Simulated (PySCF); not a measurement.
C5H7NOSi (SMILES O=CNC1=C[SiH2]C=C1)

Input

```
{"job": {"kind": "uv", "xc": "PBE0", "basis": "def2-SVPD", "nstates": 8, "ntriplets": 3}, "charge": 0, "multiplicity": 1}
O      2.479629    -1.840145     0.132257
C      2.658805    -0.667378    -0.065016
N      1.712204     0.297504    -0.163374
C      0.327909     0.137727    -0.049939
C     -0.336311    -1.008883     0.176142
Si    -2.177867    -0.651080     0.248651
C     -1.808625     1.175767    -0.075180
C     -0.490078     1.344473    -0.190529
H      3.672738    -0.236825    -0.193458
H      2.023840     1.244149    -0.331646
H      0.174031    -1.946610     0.291931
H     -2.778687    -0.867960     1.565378
H     -2.956531    -1.263552    -0.828104
H     -2.500605     1.996170    -0.161621
H     -0.004867     2.294634    -0.377403
```

Launched as:

```sh
OMP_NUM_THREADS=1 python probes_run.py task.json out
```

Geometry: GFN2-xTB.

Level of theory: PySCF 2.14.0, PBE0/def2-SVPD, SCF density, gas phase.

Predict the electron density and electron localisation function between the atoms.

Answer. C–O (1.20 Å): ρ at the midpoint is about 3.4 e/Å³; the ELF peaks at about 0.85 between the atoms (a multiple bond).
C–C (1.33 Å): ρ at the midpoint is about 2.3 e/Å³; the ELF peaks at about 0.90 between the atoms: a short, multiple covalent bond.
C–N (1.36 Å): ρ is about 2.4 e/Å³ halfway; the ELF peaks at about 0.95 between the atoms, as expected for localised, covalent bonding.
C–Si (1.88 Å): ρ is about 0.94 e/Å³ halfway; the ELF peaks at about 0.95 between the atoms (a covalent bond).

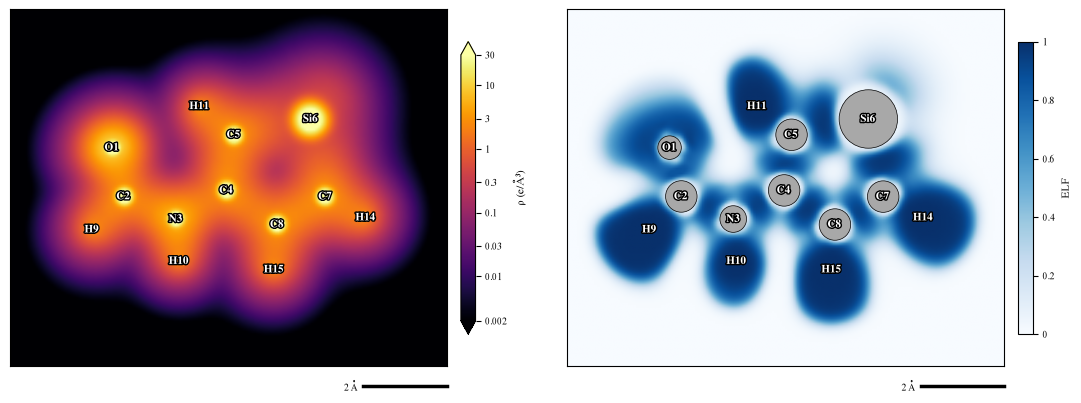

Computed electron density and electron localisation function on the plane of atoms O1, C2 and H9, in this order. Grey discs cover the atomic cores in the ELF map. 

The TDDFT PBE0/def2-SVPD run behind this (15 atoms in its input) took 90 s of wall time on one thread of Arm Neoverse N1, with a peak memory of 0.88 GiB. The host was shared, so the time is rough.
